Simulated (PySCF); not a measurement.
**C6H5FNO (doublet): density, localisation and related maps**

```xyz
14

N    -1.0846    3.0673   -0.6583
C    -0.8423    1.9524   -0.6973
C    -0.5160    0.5354   -0.7279
C    -1.0730   -0.1435    0.4638
C    -0.2830   -1.2228    1.0785
F    -0.4298   -2.4009    0.2987
O     1.0758   -0.9741    1.1680
C     1.6398   -0.3177    0.1154
C     0.9793    0.3632   -0.8100
H    -0.9802    0.1414   -1.6540
H    -2.0627    0.0754    0.8148
H    -0.6351   -1.5087    2.0764
H     2.7148   -0.4150    0.1295
H     1.4965    0.8471   -1.6197
```

Geometry: GFN2-xTB.

The calculation used UKS B3LYP, pcH-1 on C F H N O, non-relativistic, mean-field spin-orbit, GIAO in PySCF.

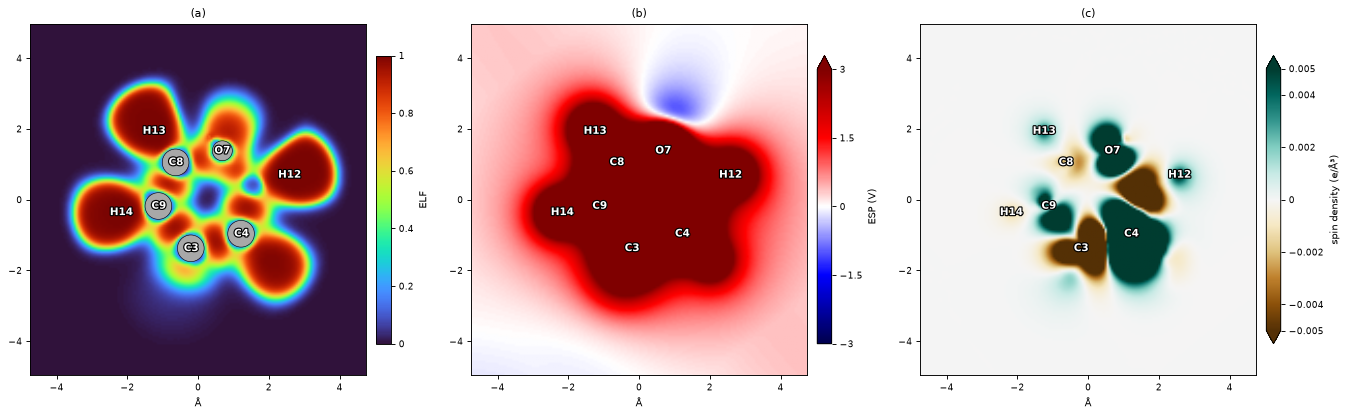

Figure 1. (a) electron localisation function; (b) molecular electrostatic potential; (c) spin density (α minus β) on the plane of atoms C8, C9 and H14. Grey discs cover the atomic cores in the ELF map.

Interpret the plot.

- The section cuts through C, O and H sites.
- C–C (1.33 Å): the ELF peaks at about 0.95 between the atoms; a short, multiple covalent bond.
- C–O (1.36 Å): the ELF peaks at about 0.90 between the atoms (a shared but strongly polarised pair).
- C–H (1.08 Å): the ELF climbs to about 1 towards the hydrogen, as it does in any bond to H (a covalent bond by its length).
- C–C (1.48 Å): the ELF peaks at about 0.95 between the atoms, as expected for a covalent bond.
- C–C (1.51 Å): the ELF peaks at about 0.95 between the atoms; a shared electron pair.
- The ELF also peaks beside O7, away from the bonds: non-bonding electrons, paired or unpaired.
- The unpaired spin (1 electron) lies mostly on C4 (about 0.7), in electrons by Hirshfeld's partition.
- In this plane, outside the dense part of the molecule, the potential is most negative (−1.0 V) near O7.

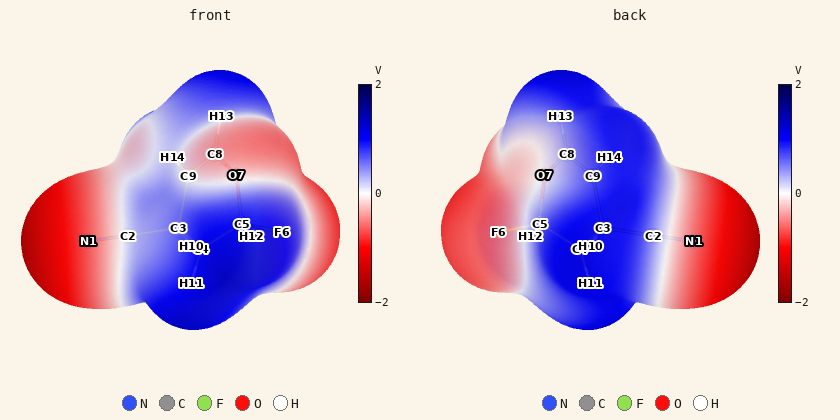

Figure 2. The molecular electrostatic potential painted on the density surface at 0.001 e/bohr³, seen from the front and from behind; red is negative and blue positive.

Where is the surface potential most negative and most positive?

The most negative region (about −1.6 V) lies over N1, the most positive (about +1.3 V) over C4, C5, H11 and H12. N1 is a likely acceptor of a hydrogen bond.

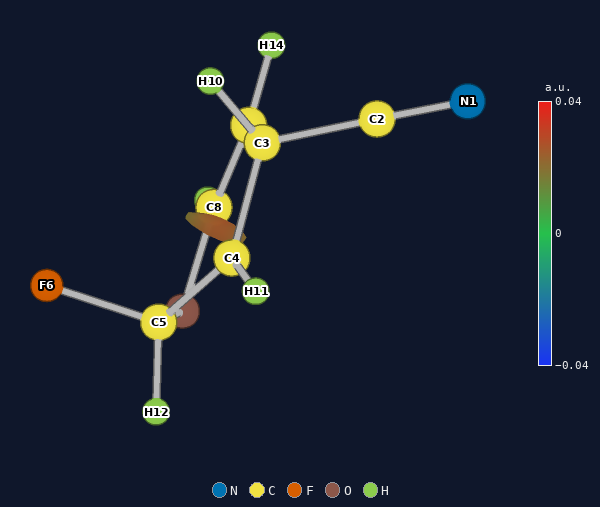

Figure 3. Non-covalent interaction (NCI) plot: the surface where the reduced density gradient is 0.4, for densities under 0.05 a.u., coloured by sign(λ₂)ρ; seen at an oblique angle.

What holds or crowds the atoms apart from the covalent bonds?

Inside the ring or cage of C3, C4, C5, O7, C8 and C9: steric crowding (red).

The PySCF run behind this (14 atoms in its input) took 61 s of wall time on one thread of Arm Neoverse V2, with a peak memory of 0.97 GiB. The host was shared with other jobs, which can slow a run.
